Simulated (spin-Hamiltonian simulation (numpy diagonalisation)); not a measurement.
# A muon and one ¹⁹F nucleus

Without an applied field, a muon's spin precesses in the fields of nearby nuclear moments. The curve is computed for a muon at rest with one ¹⁹F nucleus 1.20 Å away, averaged over a powder.

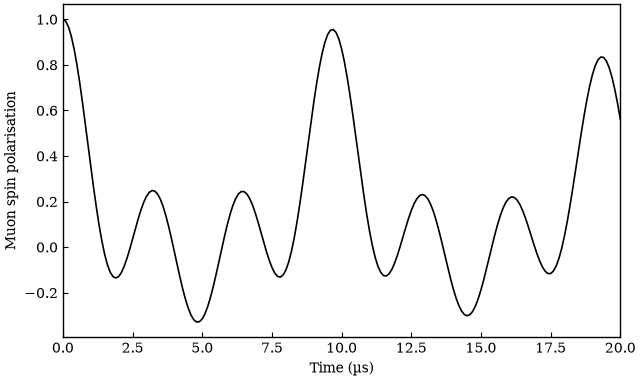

The polarisation first falls to −0.14 at 1.9 µs. Three frequencies in the ratio 1 : 2 : 3 make up the signal, 0.103, 0.207 and 0.310 MHz. The middle one is the dipolar frequency (μ₀/4π) h γ_μ γ_n / r³ with both γ in Hz/T, so the distance follows from it: 1.20 Å. For this arrangement of nuclei a share of 0.17 doesn't oscillate. The whole curve is multiplied by a slow Gaussian damping (0.031 µs⁻¹) that stands for all other nuclei, so it tends to zero at long times.
